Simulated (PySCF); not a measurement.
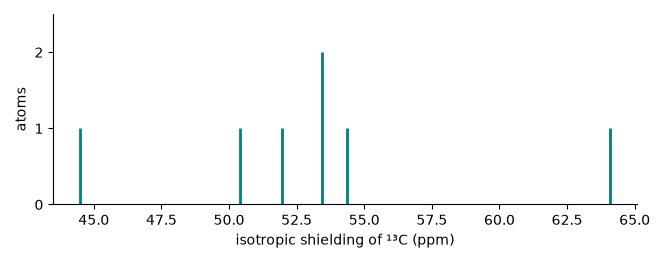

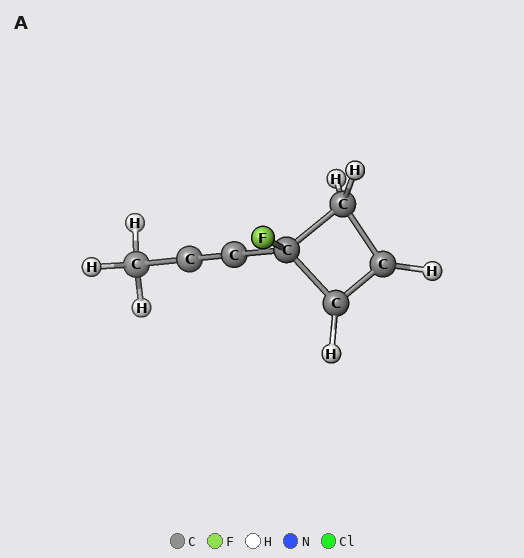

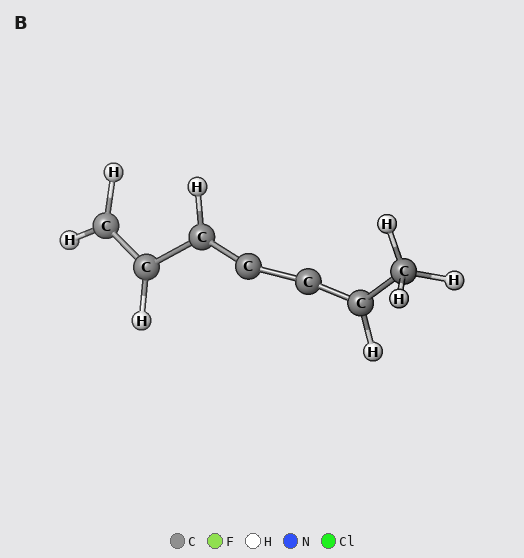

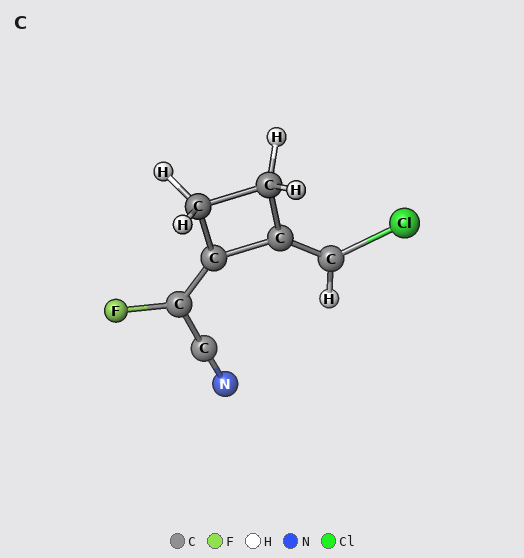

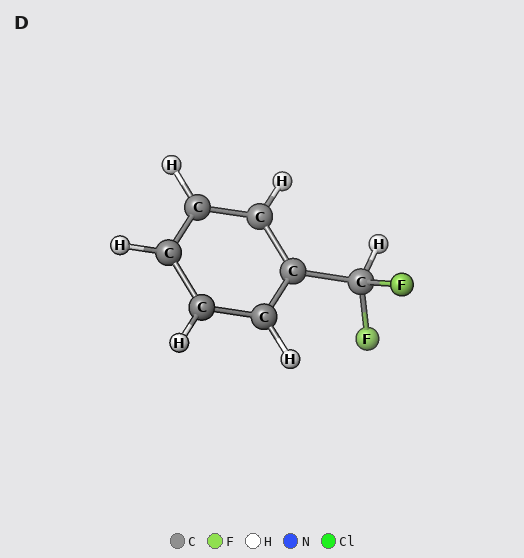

The sticks are computed shieldings of one of the molecules, for one fixed geometry (GFN2-xTB) with near-equal lines merged to their mean. Low shielding means a high chemical shift. Method: GIAO PBE0/pcSseg-1 NMR shielding, non-relativistic, gas phase (PySCF 2.14.0).

### Match the spectrum to a structure.

D, `FC(F)c1ccccc1`. Its 7 C atoms give lines at 44.5, 50.4, 52.0, 53.4 (2 atoms), 54.4, 64.1 ppm.

Time and hardware: 4 timed runs behind this (PBE0/pcSseg-1 NMR shielding; inputs of 15 atoms) took 22 to 39 s of wall time each, on one thread (processor not recorded).
